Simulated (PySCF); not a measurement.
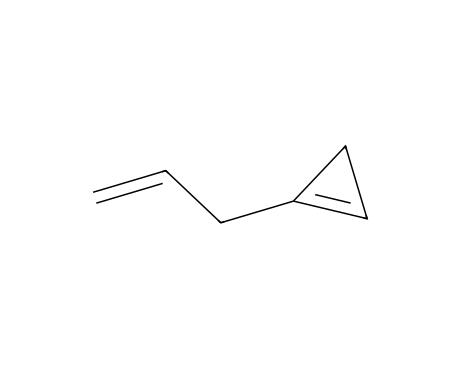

(Drawn from a calculation with PySCF.)

2D structure.

Transcribe the drawing into SMILES.

C=CCC1=CC1

What is the molecular formula?

C6H8.

An optimisation with PBE0-D3(BJ)/def2-SVP gave a structure of which point group?

C1. Other conformers may differ.

Timing: the PBE0-D3(BJ)/def2-SVP geometry optimisation behind this (14 atoms in its input) took 20 s of wall time on one thread (processor not recorded).
